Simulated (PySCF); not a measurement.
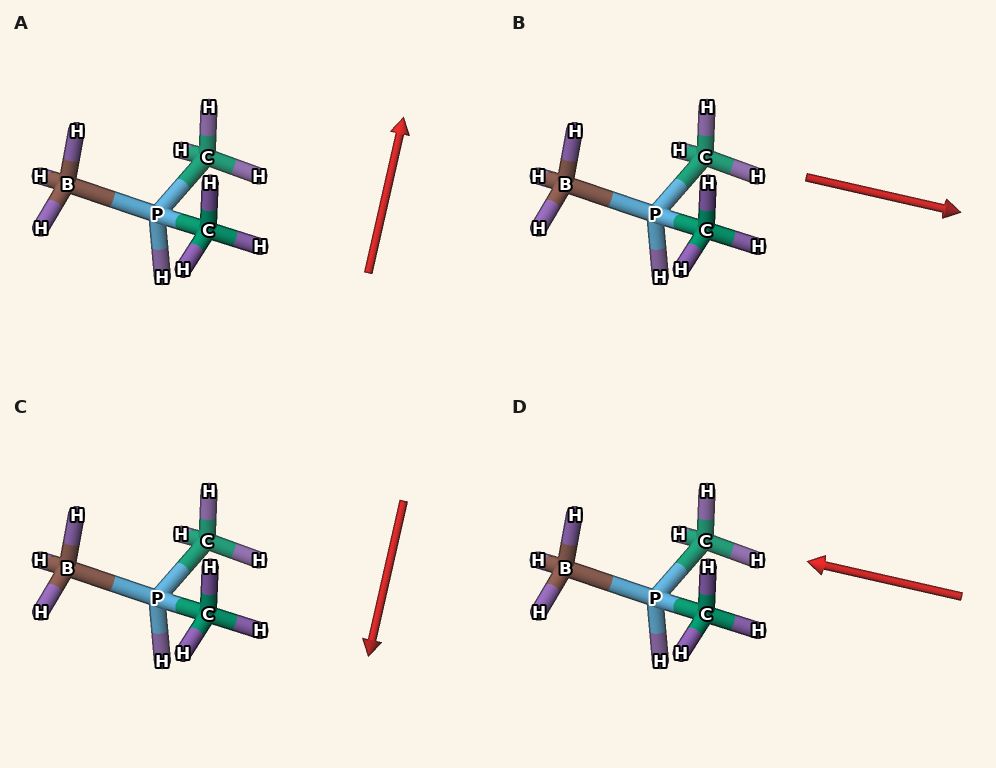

The same molecule four times, each with an arrow. The geometry was computed by an optimisation with PBE0-D3(BJ)/def2-SVP. No frequency run is at hand to confirm it as a minimum. Method: PBE0/pcSseg-1 in chloroform (IEF-PCM) (PySCF 2.14.0).

**Which arrow points along the dipole moment, from the negative to the positive end?**

B. The dipole moment is 6.21 D.

Timing: the PBE0/pcSseg-1 NMR shielding run behind this (14 atoms in its input) needed 11 s of wall time on one thread (processor not recorded).
